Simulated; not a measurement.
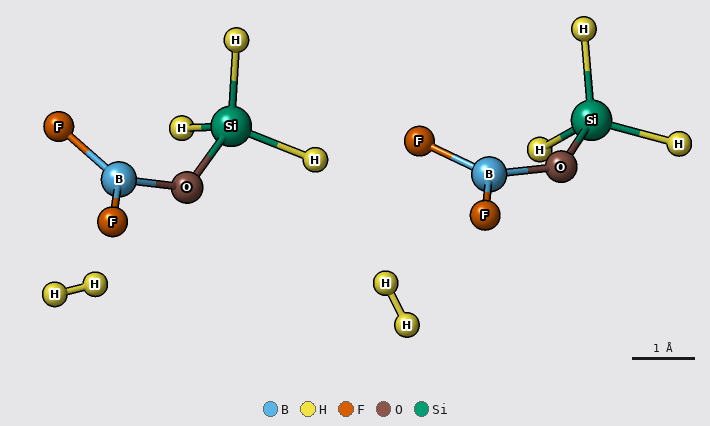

Two geometries of BSiH₅OF₂, drawn at one scale. One is the start of a relaxation, the other its converged end. A ball-and-stick model, seen from a free direction.

Method: RKS B3LYP/def2-SVP. (no spin polarisation; force threshold 0.03 eV/Å; at most 50 steps)

### Which of the two is the end point?

The right one is the relaxed one. The run was meant to prepare an end point of a later path (reaction) calculation, from a guessed geometry; whether the relaxed structure still is that end point isn't judged here. The energy falls by 0.192 eV in 29 accepted moves (35 points after the start). The largest force component goes from 1.7 to 0.029 eV/Å. The line search rejected the trial steps at points 5, 11, 13, 16, 22, 27 of the run, counted from 0. The forces were under the threshold at step 24 (counted from 0), but the run went on from there. The atom that moves furthest after the best rigid fit is an H atom (1.00 Å). By element the largest moves are H 1.00 Å, O 0.56 Å, F 0.36 Å, B 0.31 Å, Si 0.15 Å. Some distances before and after: H–H 0.718 → 0.761 Å, B–O 1.373 → 1.342 Å, B–F 1.328 → 1.333 Å. Among other motions, groups turn about B–O by about 20°, O–Si by about 20°. Cost: 96 s on 2 threads of Arm Neoverse V1 (shared host), peak memory 0.2 GiB.
